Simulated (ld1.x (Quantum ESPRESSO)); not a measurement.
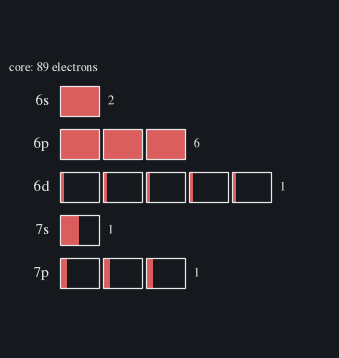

The valence shells of the reference configuration: a box for each of the 2l + 1 orbitals, shaded by the share of the shell that is filled, with the electron count at the right.

## Run report: Fm, pseudopotential generation (part 1 of 2)

System: fermium (Fm, Z = 100), core [Xe] 4f14 5d10 5f11, reference valence 6s2 6p6 6d1 7s1 7p1, valence charge 11.
Method: PAW potential, BLYP, scalar-relativistic, made with ld1.x (Quantum ESPRESSO) 7.5.

The program's output:
```
     Program LD1 v.7.5
     --------------------------- All-electron run ----------------------------

     Fm
     scalar relativistic calculation

     atomic number is100.00
     dft =BLYP   lsd =0 sic =0 latt =0  beta=0.20 tr2=1.0E-14
     Exchange-correlation= BLYP
                           (   1   3   1   3   0   0   0)
     mesh =1297 r(mesh) =  98.97129 a.u. xmin = -7.00 dx = 0.01250
     1 Ry =  13.60569312 eV, c = 137.03599908

     n l     nl                  e(Ry)          e(Ha)          e(eV)
     1 0     1S 1( 2.00)    -10511.2033     -5255.6017   -143012.2068
     2 0     2S 1( 2.00)     -2031.3990     -1015.6995    -27638.5916
     2 1     2P 1( 6.00)     -1628.2580      -814.1290    -22153.5791
     3 0     3S 1( 2.00)      -526.4459      -263.2230     -7162.6615
     3 1     3P 1( 6.00)      -416.8140      -208.4070     -5671.0433
     4 0     4S 1( 2.00)      -140.7107       -70.3553     -1914.4665
     4 1     4P 1( 6.00)      -105.0881       -52.5441     -1429.7969
     3 2     3D 1(10.00)      -334.7167      -167.3584     -4554.0531
     5 0     5S 1( 2.00)       -32.6978       -16.3489      -444.8761
     5 1     5P 1( 6.00)       -21.2765       -10.6383      -289.4821
     4 2     4D 1(10.00)       -73.8146       -36.9073     -1004.2981
     6 0     6S 1( 2.00)        -4.8391        -2.4196       -65.8400
     5 2     5D 1(10.00)       -10.5567        -5.2784      -143.6318
     4 3     4F 1(14.00)       -42.1845       -21.0922      -573.9493
     6 1     6P 1( 6.00)        -2.1826        -1.0913       -29.6951
     5 3     5F 1(11.00)        -0.8214        -0.4107       -11.1753
     6 2     6D 1( 1.00)        -0.2037        -0.1019        -2.7717
     7 0     7S 1( 1.00)        -0.4322        -0.2161        -5.8799
     7 1     7P 1( 1.00)        -0.1243        -0.0621        -1.6908

     final scf error:  7.2E-15 reached in  29 iterations

     Etot =  -69469.380732 Ry,  -34734.690366 Ha, -945179.075679 eV

     Ekin =   85386.523130 Ry,   42693.261565 Ha, 1161742.830552 eV
     Encl = -179232.276645 Ry,  -89616.138323 Ha,-2438579.353773 eV
     Eh   =   25480.186316 Ry,   12740.093158 Ha,  346675.595736 eV
     Exc  =   -1103.813533 Ry,    -551.906766 Ha,  -15018.148194 eV

     normalization and overlap integrals

     s(1S/1S) =  1.000000  <r> =   0.0120  <r2> =    0.0002  r(max) =   0.0069
     s(2S/2S) =  1.000000  <r> =   0.0502  <r2> =    0.0030  r(max) =   0.0421
     s(2P/2P) =  1.000000  <r> =   0.0481  <r2> =    0.0028  r(max) =   0.0372
     s(3S/3S) =  1.000000  <r> =   0.1299  <r2> =    0.0194  r(max) =   0.1203
     s(3P/3P) =  1.000000  <r> =   0.1364  <r2> =    0.0216  r(max) =   0.1249
     s(4S/4S) =  1.000000  <r> =   0.2790  <r2> =    0.0878  r(max) =   0.2678
     s(4P/4P) =  1.000000  <r> =   0.3048  <r2> =    0.1054  r(max) =   0.2886
     s(3D/3D) =  1.000000  <r> =   0.1247  <r2> =    0.0181  r(max) =   0.1023
     s(5S/5S) =  1.000000  <r> =   0.5657  <r2> =    0.3577  r(max) =   0.5392
     s(5P/5P) =  1.000000  <r> =   0.6427  <r2> =    0.4636  r(max) =   0.6110
     s(4D/4D) =  1.000000  <r> =   0.3149  <r2> =    0.1139  r(max) =   0.2922
     s(6S/6S) =  1.000000  <r> =   1.2391  <r2> =    1.7162  r(max) =   1.1273
     s(5D/5D) =  1.000000  <r> =   0.7417  <r2> =    0.6245  r(max) =   0.6753
     s(4F/4F) =  1.000000  <r> =   0.3047  <r2> =    0.1078  r(max) =   0.2484
     s(6P/6P) =  1.000000  <r> =   1.5760  <r2> =    2.8036  r(max) =   1.3769
     s(5F/5F) =  1.000000  <r> =   1.0765  <r2> =    1.4214  r(max) =   0.8248
     s(6D/6D) =  1.000000  <r> =   2.9858  <r2> =   10.8978  r(max) =   2.1326
     s(7S/7S) =  1.000000  <r> =   3.4980  <r2> =   13.8756  r(max) =   2.9515
     s(7P/7P) =  1.000000  <r> =   5.5205  <r2> =   35.1878  r(max) =   4.4586

     ------------------------ End of All-electron run ------------------------

     --------------------- Generating PAW atomic setup --------------------

      Generating local potential from pseudized AE potential:
      Matching radius rcloc =   2.8500
      Enforcing V''(0)=0 (lloc=-2)

      Local pseudo, rcloc= 2.843 Estimated cut-off energy=     3.97 Ry

      Computing core charge for nlcc:

       r > 2.03 : true rho core
       r < 2.03 : rho core = a sin(br)/r    a=   1.39  b=   1.32

      Integrated core pseudo-charge :   2.82
      Wfc-us  6S rcutus= 1.954  Estimated cut-off energy=    14.56 Ry
      Wfc-us  7S rcutus= 1.954  Estimated cut-off energy=    29.02 Ry
      Wfc-us  6P rcutus= 2.989  Estimated cut-off energy=     9.93 Ry
      Wfc-us  7P rcutus= 2.989  Estimated cut-off energy=    18.57 Ry
      Wfc-us  6D rcutus= 4.241  Estimated cut-off energy=     6.53 Ry
      Wfc-us  6D rcutus= 4.241  Estimated cut-off energy=    11.05 Ry

     Required augmentation: BESSEL   radius:    1.500000
     Suggested rho cutoff for augmentation:  43.96 Ry

     Estimated PAW energy =-1164.527041 Ryd

     The PAW screened D coefficients
    -3.49436    -0.78337     0.00000     0.00000     0.00000     0.00000
    -0.78337    -0.53171     0.00000     0.00000     0.00000     0.00000
     0.00000     0.00000    -2.00261    -0.29268     0.00000     0.00000
     0.00000     0.00000    -0.29268    -0.82442     0.00000     0.00000
     0.00000     0.00000     0.00000     0.00000    -0.22308    -0.11803
     0.00000     0.00000     0.00000     0.00000    -0.11803    -0.18301

     The PAW descreened D coefficients (US)
    -3.51649    -1.18343     0.00000     0.00000     0.00000     0.00000
    -1.18343    -0.78128     0.00000     0.00000     0.00000     0.00000
     0.00000     0.00000     1.62384    -1.36223     0.00000     0.00000
     0.00000     0.00000    -1.36223    -2.42712     0.00000     0.00000
     0.00000     0.00000     0.00000     0.00000     2.66930     0.86783
     0.00000     0.00000     0.00000     0.00000     0.86783    -0.32932

     ------------------- End of pseudopotential generation -------------------

     --------------------------- All-electron run ----------------------------

     Fm
     scalar relativistic calculation

     atomic number is100.00
     dft = SLA  LYP  B88  BLYP   lsd =0 sic =0 latt =0  beta=0.20 tr2=1.0E-14
     Exchange-correlation=  SLA  LYP  B88  BLYP
                           (   1   3   1   3   0   0   0)
     mesh =1297 r(mesh) =  98.97129 a.u. xmin = -7.00 dx = 0.01250
     1 Ry =  13.60569312 eV, c = 137.03599908

     n l     nl                  e(Ry)          e(Ha)          e(eV)
     1 0     1S 1( 2.00)    -10511.2033     -5255.6017   -143012.2068
     2 0     2S 1( 2.00)     -2031.3990     -1015.6995    -27638.5916
     2 1     2P 1( 6.00)     -1628.2580      -814.1290    -22153.5791
     3 0     3S 1( 2.00)      -526.4459      -263.2230     -7162.6615
     3 1     3P 1( 6.00)      -416.8140      -208.4070     -5671.0433
     4 0     4S 1( 2.00)      -140.7107       -70.3553     -1914.4665
     4 1     4P 1( 6.00)      -105.0881       -52.5441     -1429.7969
     3 2     3D 1(10.00)      -334.7167      -167.3584     -4554.0531
     5 0     5S 1( 2.00)       -32.6978       -16.3489      -444.8761
     5 1     5P 1( 6.00)       -21.2765       -10.6383      -289.4821
     4 2     4D 1(10.00)       -73.8146       -36.9073     -1004.2981
     6 0     6S 1( 2.00)        -4.8391        -2.4196       -65.8400
     5 2     5D 1(10.00)       -10.5567        -5.2784      -143.6318
     4 3     4F 1(14.00)       -42.1845       -21.0922      -573.9493
     6 1     6P 1( 6.00)        -2.1826        -1.0913       -29.6951
     5 3     5F 1(11.00)        -0.8214        -0.4107       -11.1753
     6 2     6D 1( 1.00)        -0.2037        -0.1019        -2.7717
     7 0     7S 1( 1.00)        -0.4322        -0.2161        -5.8799
     7 1     7P 1( 1.00)        -0.1243        -0.0621        -1.6908

     final scf error:  7.2E-15 reached in  29 iterations

     Etot =  -69469.380732 Ry,  -34734.690366 Ha, -945179.075679 eV

     Ekin =   85386.523130 Ry,   42693.261565 Ha, 1161742.830552 eV
     Encl = -179232.276645 Ry,  -89616.138323 Ha,-2438579.353773 eV
     Eh   =   25480.186316 Ry,   12740.093158 Ha,  346675.595736 eV
     Exc  =   -1103.813533 Ry,    -551.906766 Ha,  -15018.148194 eV

     normalization and overlap integrals

     s(1S/1S) =  1.000000  <r> =   0.0120  <r2> =    0.0002  r(max) =   0.0069
     s(2S/2S) =  1.000000  <r> =   0.0502  <r2> =    0.0030  r(max) =   0.0421
     s(2P/2P) =  1.000000  <r> =   0.0481  <r2> =    0.0028  r(max) =   0.0372
     s(3S/3S) =  1.000000  <r> =   0.1299  <r2> =    0.0194  r(max) =   0.1203
     s(3P/3P) =  1.000000  <r> =   0.1364  <r2> =    0.0216  r(max) =   0.1249
     s(4S/4S) =  1.000000  <r> =   0.2790  <r2> =    0.0878  r(max) =   0.2678
     s(4P/4P) =  1.000000  <r> =   0.3048  <r2> =    0.1054  r(max) =   0.2886
     s(3D/3D) =  1.000000  <r> =   0.1247  <r2> =    0.0181  r(max) =   0.1023
     s(5S/5S) =  1.000000  <r> =   0.5657  <r2> =    0.3577  r(max) =   0.5392
     s(5P/5P) =  1.000000  <r> =   0.6427  <r2> =    0.4636  r(max) =   0.6110
     s(4D/4D) =  1.000000  <r> =   0.3149  <r2> =    0.1139  r(max) =   0.2922
     s(6S/6S) =  1.000000  <r> =   1.2391  <r2> =    1.7162  r(max) =   1.1273
     s(5D/5D) =  1.000000  <r> =   0.7417  <r2> =    0.6245  r(max) =   0.6753
     s(4F/4F) =  1.000000  <r> =   0.3047  <r2> =    0.1078  r(max) =   0.2484
     s(6P/6P) =  1.000000  <r> =   1.5760  <r2> =    2.8036  r(max) =   1.3769
     s(5F/5F) =  1.000000  <r> =   1.0765  <r2> =    1.4214  r(max) =   0.8248
     s(6D/6D) =  1.000000  <r> =   2.9858  <r2> =   10.8978  r(max) =   2.1326
     s(7S/7S) =  1.000000  <r> =   3.4980  <r2> =   13.8756  r(max) =   2.9515
     s(7P/7P) =  1.000000  <r> =   5.5205  <r2> =   35.1878  r(max) =   4.4586

     ------------------------ End of All-electron run ------------------------

     Computing logarithmic derivative in   4.60020
     Message from routine run_pseudo:
     Warning: convergence not achieved
     Computing logarithmic derivative in   4.60020
     Computing the partial wave expansion
     R is outside the sphere for l=    0 j= 0.00
     R is outside the sphere for l=    0 j= 0.00
     R is outside the sphere for l=    1 j= 0.00
     R is outside the sphere for l=    1 j= 0.00
     R is outside the sphere for l=    2 j= 0.00
     R is outside the sphere for l=    2 j= 0.00

     ---------------------- Testing the pseudopotential ----------------------

     Fm
     scalar relativistic calculation

     atomic number is100.00   valence charge is 11.00
     dft = SLA  LYP  B88  BLYP   lsd =0 sic =0 latt =0  beta=0.20 tr2=1.0E-14
     mesh =1297 r(mesh) =  98.97129 xmin = -7.00 dx = 0.01250

     n l     nl             e AE (Ry)        e PS (Ry)    De AE-PS (Ry)
     1 0     6S   1( 2.00)       -4.83915       -4.83910       -0.00005
     2 1     6P   1( 6.00)       -2.18255       -2.18251       -0.00004
     3 2     6D   1( 1.00)       -0.20372       -0.20371       -0.00001
     2 0     7S   1( 1.00)       -0.43217       -0.43216       -0.00001
     3 1     7P   1( 1.00)       -0.12427       -0.12427       -0.00000

     eps = 5.8E-10  iter =201

     Etot =  -69469.380732 Ry,  -34734.690366 Ha, -945179.075679 eV
     Etotps = -1164.527040 Ry,    -582.263520 Ha,  -15844.197545 eV

     Ekin =     199.249118 Ry,      99.624559 Ha,    2710.922348 eV
     Encl =    -315.397024 Ry,    -157.698512 Ha,   -4291.195125 eV
     Ehrt =      55.434578 Ry,      27.717289 Ha,     754.225863 eV
     Ecxc =   -1103.813712 Ry,    -551.906856 Ha,  -15018.150631 eV
     (Ecc =      -1.868826 Ry,      -0.934413 Ha,     -25.426680 eV)

     ---------------------- End of pseudopotential test ----------------------
```

Output of the test run (extracts):
```
     ---------------------- Testing the pseudopotential ----------------------

     Fm
     scalar relativistic calculation

     atomic number is100.00   valence charge is 11.00
     dft =SLA  LYP  B88  BLYP   lsd =0 sic =0 latt =0  beta=0.20 tr2=1.0E-14
     mesh =1297 r(mesh) =  98.97129 xmin = -7.00 dx = 0.01250

     n l     nl             e AE (Ry)        e PS (Ry)    De AE-PS (Ry)
     1 0     6S   1( 2.00)       -4.83915       -4.83910       -0.00005
     2 1     6P   1( 6.00)       -2.18255       -2.18251       -0.00004
     3 2     6D   1( 1.00)       -0.20372       -0.20371       -0.00001
     2 0     7S   1( 1.00)       -0.43217       -0.43216       -0.00001
     3 1     7P   1( 1.00)       -0.12427       -0.12427       -0.00000

     eps = 1.9E-10  iter =201

     Etot =  -69469.380732 Ry,  -34734.690366 Ha, -945179.075679 eV
     Etotps = -1164.527040 Ry,    -582.263520 Ha,  -15844.197545 eV

     Ekin =     199.249118 Ry,      99.624559 Ha,    2710.922348 eV
     Encl =    -315.397024 Ry,    -157.698512 Ha,   -4291.195125 eV
     Ehrt =      55.434578 Ry,      27.717289 Ha,     754.225863 eV
     Ecxc =   -1103.813712 Ry,    -551.906856 Ha,  -15018.150631 eV
     (Ecc =      -1.868826 Ry,      -0.934413 Ha,     -25.426680 eV)

     ---------------------- End of pseudopotential test ----------------------

     ---------------------- Testing the pseudopotential ----------------------

     Fm
     scalar relativistic calculation

     atomic number is100.00   valence charge is 11.00
     dft =SLA  LYP  B88  BLYP   lsd =0 sic =0 latt =0  beta=0.20 tr2=1.0E-14
     mesh =1297 r(mesh) =  98.97129 xmin = -7.00 dx = 0.01250

     n l     nl             e AE (Ry)        e PS (Ry)    De AE-PS (Ry)
     1 0     6S   1( 2.00)       -4.71239       -4.71129       -0.00111
     2 1     6P   1( 6.00)       -2.05716       -2.05668       -0.00048
     3 2     6D   1( 1.00)       -0.10953       -0.10932       -0.00021
     2 0     7S   1( 2.00)       -0.35100       -0.35085       -0.00015
     3 1     7P   1( 0.00)       -0.07433       -0.07376       -0.00057

     eps = 2.8E-10  iter =201

     Etot =  -69469.672879 Ry,  -34734.836439 Ha, -945183.050543 eV
     Etotps = -1164.819759 Ry,    -582.409880 Ha,  -15848.180189 eV
     dEtot_ae =      -0.292147 Ry
     dEtot_ps =      -0.292719 Ry,   Delta E=       0.000572 Ry

     Ekin =     199.501463 Ry,      99.750732 Ha,    2714.355689 eV
     Encl =    -317.104036 Ry,    -158.552018 Ha,   -4314.420202 eV
     Ehrt =      56.715567 Ry,      28.357784 Ha,     771.654601 eV
     Ecxc =   -1103.932754 Ry,    -551.966377 Ha,  -15019.770278 eV
     (Ecc =      -1.868826 Ry,      -0.934413 Ha,     -25.426680 eV)

     ---------------------- End of pseudopotential test ----------------------

     ---------------------- Testing the pseudopotential ----------------------

     Fm
     scalar relativistic calculation

     atomic number is100.00   valence charge is 11.00
     dft =SLA  LYP  B88  BLYP   lsd =0 sic =0 latt =0  beta=0.20 tr2=1.0E-14
     mesh =1297 r(mesh) =  98.97129 xmin = -7.00 dx = 0.01250

     n l     nl             e AE (Ry)        e PS (Ry)    De AE-PS (Ry)
     1 0     6S   1( 2.00)       -5.20777       -5.21317        0.00540  !
     2 1     6P   1( 6.00)       -2.55117       -2.55527        0.00410
     3 2     6D   1( 1.00)       -0.55499       -0.55685        0.00185
     2 0     7S   1( 1.00)       -0.77289       -0.77354        0.00065
     3 1     7P   1( 0.00)       -0.41224       -0.41155       -0.00069

     eps = 4.3E-11  iter =201

     Etot =  -69469.117045 Ry,  -34734.558523 Ha, -945175.488044 eV
     Etotps = -1164.263455 Ry,    -582.131727 Ha,  -15840.611281 eV
     dEtot_ae =       0.263686 Ry
     dEtot_ps =       0.263586 Ry,   Delta E=       0.000101 Ry

     Ekin =     198.494441 Ry,      99.247221 Ha,    2700.654453 eV
     Encl =    -310.727306 Ry,    -155.363653 Ha,   -4227.660366 eV
     Ehrt =      51.561460 Ry,      25.780730 Ha,     701.529406 eV
     Ecxc =   -1103.592051 Ry,    -551.796025 Ha,  -15015.134773 eV
     (Ecc =      -1.868826 Ry,      -0.934413 Ha,     -25.426680 eV)

     ---------------------- End of pseudopotential test ----------------------
```

(Continued in part 2.) Outcome of the run: generated.

The run behind this took 5.2 s (wall time) on one thread (processor not recorded).
